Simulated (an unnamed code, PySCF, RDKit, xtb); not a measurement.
# C4H2N−: a search for the lowest isomer, part 2 of 2

Given the formula C4H2N− (charge -1) and nothing else, which arrangement of the atoms is the most stable in the gas at 298.15 K, and what are its properties?

xtb, the unnamed code and PySCF; isolated molecules. Earlier steps stand in the parts before.

**12. Free energies and the winner**

Energies in kcal/mol from c351a; G adds the thermal terms to the CCSD(T)/def2-SVPD + MP2/def2-TZVPPD - MP2/def2-SVPD energy. The columns left of the relaxed level are at the tight-binding geometries.

```
label        SMILES     spin  GFN2-xTB  HF/STO-3G  r2SCAN-D4/def2-SVPD  r2SCAN-D4/def2-SVPD, relaxed  HF/def2-SVPD  MP2/def2-SVPD  CCSD(T)/def2-SVPD + MP2/def2-TZVPPD - MP2/def2-SVPD     G  share at equilibrium     T1
c351a  C=C=C=C=[N-]  singlet       0.0        0.0                  0.0                           0.0           0.0            0.0                                                  0.0   0.0                61.8 %  0.018
c439a   C#CC=C=[N-]  singlet       1.9       -3.1                  5.3                           4.2          -1.0            1.5                                                  0.8   0.3                38.2 %  0.019
c236a   C#CC#C[NH-]  singlet      19.4       47.2                 25.0                          24.6          34.4           28.0                                                 29.8  29.2               < 0.1 %  0.020
```

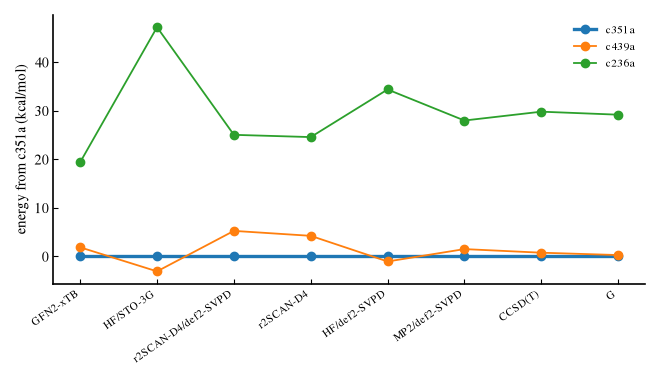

The finalists at each level, measured from c351a.

Lowest found: c351a, `C=C=C=C=[N-]`, a singlet of point group Cs. Bond lengths: C1–C2 1.279 Å, C2–C3 1.369 Å, C1–C4 1.345 Å, C3–N5 1.184 Å, C4–H6 1.095 Å, C4–H7 1.095 Å. Angles: C1–C2–C3 142.6°, C2–C1–C4 175.1°, C2–C3–N5 174.3°, C1–C4–H6 121.3°, C1–C4–H7 121.3°, H6–C4–H7 117.3°.

```xyz
7

C    -2.1623    0.6252   -0.6289
C    -0.9197    0.5579   -0.3335
C     0.0531    1.1606    0.4182
C    -3.4530    0.6042   -1.0078
N     0.9698    1.6012    1.0254
H    -4.2027    0.0382   -0.4446
H    -3.8009    1.1741   -1.8760
```

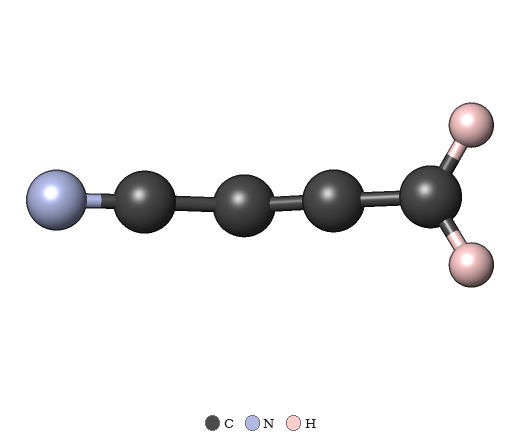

The lowest structure found, seen from a chosen angle (carbon dark grey, nitrogen light blue, hydrogen pink).

**13. Density, orbitals and dipole (PBE0/def2-TZVPD)**

input.yaml

```yaml
basis:
  gaussian: {orbitals: def2-TZVPD}
crystal:
  periodic: [false, false, false]
  atoms:
    - {symbol: C, position_ang: [-2.162331, 0.625175, -0.628911]}
    - {symbol: C, position_ang: [-0.919703, 0.557909, -0.333484]}
    - {symbol: C, position_ang: [0.053145, 1.160632, 0.418165]}
    - {symbol: C, position_ang: [-3.453037, 0.604191, -1.007827]}
    - {symbol: N, position_ang: [0.969757, 1.601227, 1.025377]}
    - {symbol: H, position_ang: [-4.202682, 0.038176, -0.444640]}
    - {symbol: H, position_ang: [-3.800916, 1.174077, -1.876008]}
total_charge: -1
hamiltonian: {xc: {name: PBE0}}
output: {forces: true, orbitals: {seedname: orbitals}}
```

Started as:

```console
$ dft run input.yaml --threads 2 --pin off --max-ram 4350MiB --events-out events.jsonl --progress --plain --runs-dir runs
```

What it wrote (excerpt; [...] marks lines left out):

```text
Warning: RAYON_NUM_THREADS=2 ignored (pool sized by the plan → 2); use --threads N
Functional definition: PBE0
  name "PBE0"
[...]
977 factors; their error is unknown
[...]
mean field -5664.00834660 eV, -208.1484675349 hartree, gradient 3.3e-5 eV, S^2 0.000000; 0 other end points of the search recorded, 0 dependent functions left out
[...]
reference -5664.00838150 eV, -208.1484688174 hartree; 17, 17 occupied and 186, 186 virtual orbitals, 977 factors
[...]
Atom 2 at     0.053145     1.160632     0.418165 Å, force     0.818960     0.381610     0.532859 eV/Å
Atom 3 at    -3.453037     0.604191    -1.007827 Å, force     0.174071     0.018652     0.063242 eV/Å
Atom 4 at     0.969757     1.601227     1.025377 Å, force    -1.101664    -0.507105    -0.712069 eV/Å
Atom 5 at    -4.202682     0.038176    -0.444640 Å, force     0.245107     0.165558    -0.161953 eV/Å
Atom 6 at    -3.800916     1.174077    -1.876008 Å, force     0.126020    -0.170780     0.262130 eV/Å
Dipole moment:    -0.501447    -0.049950    -0.180460 e Å
```

Wall time 4.2 s (2 threads of Arm Neoverse V1, shared host).

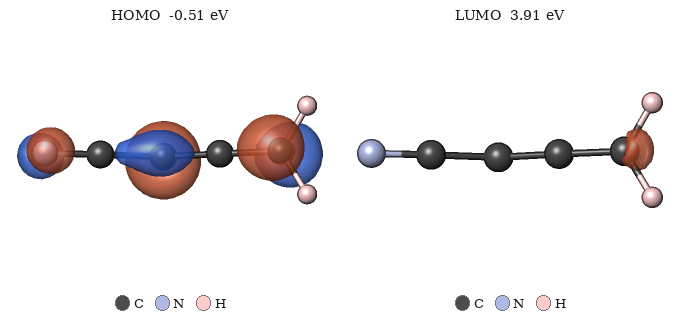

Frontier orbitals of this run, surfaces at ±0.2 Å^-3/2.

**14. Frequencies after a tight-binding relaxation (GFN2-xTB)**

start.xyz

```xyz
7
c351a
C     -2.162331     0.625175    -0.628911
C     -0.919703     0.557909    -0.333484
C      0.053145     1.160632     0.418165
C     -3.453037     0.604191    -1.007827
N      0.969757     1.601227     1.025377
H     -4.202682     0.038176    -0.444640
H     -3.800916     1.174077    -1.876008
```

Started as:

```console
$ xtb start.xyz --gfn 2 --ohess tight --chrg -1
```

What it wrote (excerpt; [...] marks lines left out):

```text
[...]
         ::                     SUMMARY                     ::
         :::::::::::::::::::::::::::::::::::::::::::::::::::::
         :: total energy             -12.569639112509 Eh    ::
         :: gradient norm              0.000366071122 Eh/a0 ::
         :: HOMO-LUMO gap              2.190546621530 eV    ::
         ::.................................................::
         :: SCC energy               -12.869859650080 Eh    ::
         :: -> isotropic ES            0.134209276488 Eh    ::
         :: -> anisotropic ES          0.018818452578 Eh    ::
         :: -> anisotropic XC          0.019641267885 Eh    ::
         :: -> dispersion             -0.003948843073 Eh    ::
         :: repulsion energy           0.300220537570 Eh    ::
         :: add. restraining           0.000000000000 Eh    ::
         :: total charge              -1.000000000000 e     ::
         :::::::::::::::::::::::::::::::::::::::::::::::::::::
[...]
          | TOTAL ENERGY              -12.569639112515 Eh   |
          | TOTAL ENTHALPY            -12.523492216171 Eh   |
          | TOTAL FREE ENERGY         -12.558669848112 Eh   |
          | GRADIENT NORM               0.000367546907 Eh/α |
[...]
```

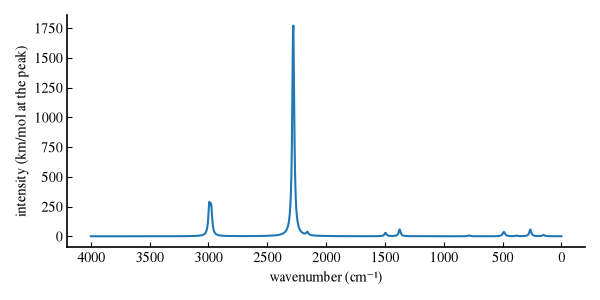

Harmonic infrared spectrum, unscaled, lines broadened by 10 cm⁻¹.

**15. Electronic excitations (TD-PBE0/def2-SVPD)**

An in-house driver calls PySCF's response routines at TD-PBE0/def2-SVPD; it has no typed input.

What it wrote:

```text
coarse grid: 6648 points
cycle   1  E = -207.8318898733  dE =  5.570e-01  |g| = 4.583e-01  |ddm| = 4.763e+00
cycle   2  E = -207.7715132248  dE =  6.038e-02  |g| = 7.202e-01  |ddm| = 2.804e+00
cycle   3  E = -207.8825306881  dE = -1.110e-01  |g| = 2.219e-01  |ddm| = 1.423e+00
cycle   4  E = -207.8953245499  dE = -1.279e-02  |g| = 2.980e-02  |ddm| = 4.224e-01
cycle   5  E = -207.8955058678  dE = -1.813e-04  |g| = 1.573e-02  |ddm| = 1.021e-01
cycle   6  E = -207.8955706853  dE = -6.482e-05  |g| = 4.235e-03  |ddm| = 4.127e-02
cycle   7  E = -207.8955749641  dE = -4.279e-06  |g| = 1.487e-03  |ddm| = 1.188e-02
final grid: 66568 points
cycle   8  E = -207.9252040728  dE = -8.360e-06  |g| = 4.271e-03  |ddm| = 5.533e-02
cycle   9  E = -207.9251984294  dE =  5.643e-06  |g| = 6.129e-03  |ddm| = 2.760e-02
cycle  10  E = -207.9252088079  dE = -1.038e-05  |g| = 1.875e-03  |ddm| = 1.668e-02
cycle  11  E = -207.9252098008  dE = -9.930e-07  |g| = 1.183e-04  |ddm| = 4.010e-03
cycle  12  E = -207.9252098042  dE = -3.341e-09  |g| = 5.340e-05  |ddm| = 5.690e-04
cycle  13  E = -207.9252098049  dE = -7.454e-10  |g| = 2.284e-05  |ddm| = 2.078e-04
converged SCF energy = -207.9252098049

Static polarisability (au): isotropic 74.634, principal 42.914 48.257 132.732

Singlet excitations
state   eV       nm        f      main configurations
  1   2.8950    428.3   0.00054   H->L 0.99
  2   3.9169    316.5   0.00818   H->L+1 0.99
  3   4.7368    261.7   0.06405   H->L+2 0.51, H-1->L 0.35, H->L+3 0.12
  4   4.7970    258.5   0.02145   H->L+3 0.80, H->L+2 0.19
  5   5.8088    213.4   0.00069   H-2->L 0.41, H-1->L+2 0.28, H-1->L+1 0.25
  6   5.8858    210.6   0.00002   H-1->L+1 0.68, H-2->L 0.23
  7   6.0545    204.8   0.05122   H->L+4 0.94
  8   6.0910    203.6   0.00047   H-1->L+2 0.54, H-2->L 0.28, H-1->L+3 0.13

Triplet excitations (Tamm-Dancoff, eV): 2.6166 3.5977 3.7311
```

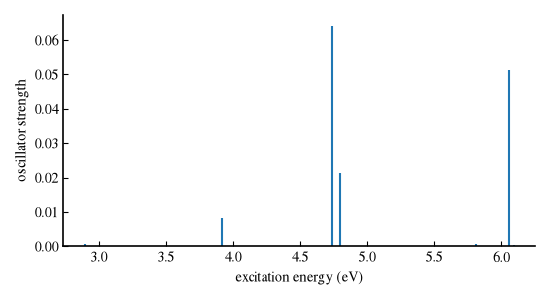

Vertical excitations as sticks.

The roots found:

```
excited state  energy (eV)  strength
            1        2.895    0.0005
            2        3.917    0.0082
            3        4.737    0.0640
            4        4.797    0.0215
            5        5.809    0.0007
            6        5.886    0.0000
            7        6.054    0.0512
            8        6.091    0.0005
```

**16. NMR shieldings (GIAO PBE0/pcSseg-1)**

An in-house driver calls PySCF's response routines at GIAO PBE0/pcSseg-1; it has no typed input.

What it wrote:

```text
coarse grid: 6648 points
cycle   1  E = -207.9513400705  dE =  5.956e-01  |g| = 4.756e-01  |ddm| = 2.799e+00
cycle   2  E = -207.8941755106  dE =  5.716e-02  |g| = 7.278e-01  |ddm| = 1.730e+00
cycle   3  E = -208.0019973632  dE = -1.078e-01  |g| = 2.332e-01  |ddm| = 8.598e-01
cycle   4  E = -208.0155928923  dE = -1.360e-02  |g| = 3.201e-02  |ddm| = 2.767e-01
cycle   5  E = -208.0158012566  dE = -2.084e-04  |g| = 1.574e-02  |ddm| = 5.343e-02
cycle   6  E = -208.0158630177  dE = -6.176e-05  |g| = 3.596e-03  |ddm| = 1.788e-02
cycle   7  E = -208.0158657573  dE = -2.740e-06  |g| = 1.573e-03  |ddm| = 5.204e-03
final grid: 66568 points
cycle   8  E = -208.0459087899  dE = -9.636e-06  |g| = 4.619e-03  |ddm| = 2.721e-02
cycle   9  E = -208.0459031460  dE =  5.644e-06  |g| = 6.434e-03  |ddm| = 1.296e-02
cycle  10  E = -208.0459136635  dE = -1.052e-05  |g| = 2.053e-03  |ddm| = 7.597e-03
cycle  11  E = -208.0459148076  dE = -1.144e-06  |g| = 1.273e-04  |ddm| = 2.492e-03
cycle  12  E = -208.0459148112  dE = -3.670e-09  |g| = 5.520e-05  |ddm| = 1.935e-04
cycle  13  E = -208.0459148121  dE = -8.852e-10  |g| = 1.202e-05  |ddm| = 7.962e-05
converged SCF energy = -208.0459148121

GIAO shielding tensors (ppm)
atom      isotropic    diamagn.    paramagn.     s11        s22        s33       span
  0 C       22.094     261.163    -239.069    -61.985    -37.221    165.487    227.472
  1 C       96.937     259.945    -163.009     13.863    128.290    148.657    134.794
  2 C       57.643     259.000    -201.357    -53.148    -51.777    277.856    331.004
  3 C      156.692     257.484    -100.793    109.294    164.872    195.908     86.614
  4 N      -50.200     344.553    -394.753   -190.290    -61.455    101.146    291.436
  5 H       29.689      30.697      -1.008     25.604     29.392     34.071      8.467
  6 H       29.689      29.313       0.376     25.604     29.391     34.071      8.467
```

Isotropic shieldings (absolute, not shifts):

```
atoms  shielding (ppm)
   C1             22.1
   C2             96.9
   C3             57.6
   C4            156.7
   N5            -50.2
   H6            29.69
   H7            29.69
```

**17. One electron fewer at the same geometry (PBE0/def2-TZVPD)**

input.yaml, as its differences from that of step 13:

```diff
@@ -1,3 +1 @@
-basis:
-  gaussian: {orbitals: def2-TZVPD}
 crystal:
@@ -12,4 +10,9 @@
     - {symbol: H, position_ang: [-3.800916, 1.174077, -1.876008]}
-total_charge: -1
-hamiltonian: {xc: {name: PBE0}}
-output: {forces: true, orbitals: {seedname: orbitals}}
+basis:
+  gaussian:
+    orbitals: def2-TZVPD
+magnetization:
+  spin_polarized: true
+  initial_magnetization: 1
+hamiltonian:
+  xc: pbe0
```

Started as:

```console
$ dft run input.yaml --threads 2 --pin off --max-ram 4350MiB --events-out events.jsonl --progress --plain --runs-dir runs
```

What it wrote (excerpt; [...] marks lines left out):

```text
Warning: RAYON_NUM_THREADS=2 ignored (pool sized by the plan → 2); use --threads N
Functional definition: PBE0
  name "PBE0"
[...]
977 factors; their error is unknown
[...]
mean field -5661.70431855 eV, -208.0637960658 hartree, gradient 4.5e-5 eV, S^2 0.809460; 0 other end points of the search recorded, 0 dependent functions left out
reference -5661.70435111 eV, -208.0637972624 hartree; 17, 16 occupied and 186, 187 virtual orbitals, 977 factors
Total energy: -5661.70435111 eV, -208.0637972624 hartree
```

Run time: 6 s. Hardware: 2 threads of Arm Neoverse V1, shared host.

Difference from the parent: 2.30 eV.

**18. The triplet at the same geometry (PBE0/def2-TZVPD)**

input.yaml

```yaml
crystal:
  periodic: [false, false, false]
  atoms:
    - {symbol: C, position_ang: [-2.162331, 0.625175, -0.628911]}
    - {symbol: C, position_ang: [-0.919703, 0.557909, -0.333484]}
    - {symbol: C, position_ang: [0.053145, 1.160632, 0.418165]}
    - {symbol: C, position_ang: [-3.453037, 0.604191, -1.007827]}
    - {symbol: "N", position_ang: [0.969757, 1.601227, 1.025377]}
    - {symbol: H, position_ang: [-4.202682, 0.038176, -0.444640]}
    - {symbol: H, position_ang: [-3.800916, 1.174077, -1.876008]}
basis:
  gaussian: {orbitals: def2-TZVPD}
total_charge: -1
magnetization: {spin_polarized: true, initial_magnetization: 2}
hamiltonian: {xc: pbe0}
```

Started as:

```console
$ dft run input.yaml --threads 2 --pin off --max-ram 4350MiB --events-out events.jsonl --progress --plain --runs-dir runs
```

What it wrote (excerpt; [...] marks lines left out):

```text
Warning: RAYON_NUM_THREADS=2 ignored (pool sized by the plan → 2); use --threads N
Functional definition: PBE0
  name "PBE0"
[...]
977 factors; their error is unknown
[...]
mean field -5661.46600840 eV, -208.0550383291 hartree, gradient 1.7e-5 eV, S^2 2.041443; 7 other end points of the search recorded, 0 dependent functions left out
reference -5661.46604520 eV, -208.0550396816 hartree; 18, 16 occupied and 185, 187 virtual orbitals, 977 factors
Total energy: -5661.46604520 eV, -208.0550396816 hartree
```

Run time: 13 s. Hardware: 2 threads of Arm Neoverse V1, shared host.

It lies 2.54 eV above the singlet.

**19. Stability of the closed-shell solution (PBE0/def2-SVP)**

run.py

```python
from pyscf import gto, dft

mol = gto.Mole()
mol.atom = [
    ('C', (-2.162331, 0.625175, -0.628911)),
    ('C', (-0.919703, 0.557909, -0.333484)),
    ('C', (0.053145, 1.160632, 0.418165)),
    ('C', (-3.453037, 0.604191, -1.007827)),
    ('N', (0.969757, 1.601227, 1.025377)),
    ('H', (-4.202682, 0.038176, -0.444640)),
    ('H', (-3.800916, 1.174077, -1.876008)),
]
mol.basis = 'def2-svp'
mol.verbose = 3
mol.max_memory = 3100
mol.charge = -1
mol.build()

ks = dft.RKS(mol, xc='pbe0')
ks = ks.density_fit(auxbasis='def2-universal-jkfit')
ks.grids.level = 3
ks.max_cycle = 100
ks.kernel()
if not ks.converged:
    ks = ks.newton().run(ks.mo_coeff, ks.mo_occ)

etot = ks.e_tot
print(f'total energy: {etot:.8f} hartree')
mo_i, mo_e, stable_i, stable_e = ks.stability(internal=True, external=True, return_status=True)
print('stable: internal', stable_i, 'external', stable_e)
```

Started as:

```console
$ OMP_NUM_THREADS=2 python run.py
```

What it wrote:

```text
converged SCF energy = -207.909428308951
total energy: -207.90942831 hartree
<class 'pyscf.df.df_jk.DFRKS'> wavefunction is stable in the internal stability analysis
<class 'pyscf.df.df_jk.DFRKS'> wavefunction is stable in the real -> complex stability analysis
<class 'pyscf.df.df_jk.DFRKS'> wavefunction is stable in the RHF/RKS -> UHF/UKS stability analysis
stable: internal True external True
```

**20. Results**

What follows sums up all 2 parts.

| quantity | value |
| --- | --- |
| lowest structure found | C=C=C=C=[N-], singlet, Cs |
| next finalist | C#CC=C=[N-], singlet, 0.3 kcal/mol higher in G |
| share at equilibrium, among the finalists | 61.8 % |
| funnel | 80 starts, 63 minima at GFN2-xTB, 7 screening runs, 3 relaxed, 3 ranked |
| harmonic wavenumbers, lowest and highest (r2SCAN-D4/def2-SVPD) | 109 and 3171 cm⁻¹ |
| rotational constants, same geometry | 2.639, 0.07703, 0.07604 cm⁻¹ |
| HOMO energy (PBE0/def2-TZVPD) | -0.51 eV |
| LUMO energy (PBE0/def2-TZVPD) | 3.91 eV |
| HOMO–LUMO gap (to an unbound level, set by the basis) (PBE0/def2-TZVPD) | 4.41 eV |
| lowest excitation (TD-PBE0/def2-SVPD) | 2.90 eV (f = 0.001) |
| strongest of the states computed, same level | 4.74 eV (f = 0.064) |
| lowest triplet excitation, same level, Tamm-Dancoff | 2.62 eV |
| vertical detachment energy | 2.30 eV |
| vertical triplet less singlet | +2.54 eV |

In words: The lowest structure found is `C=C=C=C=[N-]`. Its margin of 0.3 kcal/mol is inside the likely error of CCSD(T)/def2-SVPD + MP2/def2-TZVPPD - MP2/def2-SVPD with harmonic terms (about 1.5 kcal/mol), so the order of the first two is not settled. GFN2-xTB, r2SCAN-D4/def2-SVPD, r2SCAN-D4/def2-SVPD, relaxed and MP2/def2-SVPD already put its bonding pattern lowest among the structures in one piece; HF/STO-3G and HF/def2-SVPD favour the singlet C#CC=C=[N-]. In an anion, excitations above the detachment energy lie in the continuum and hang on the basis, so they needn't be bound states. The search is not exhaustive (a finite list of starts, one conformer a finalist), so a lower isomer can't be ruled out. Patterns outside the rules of the enumeration were met only by chance.
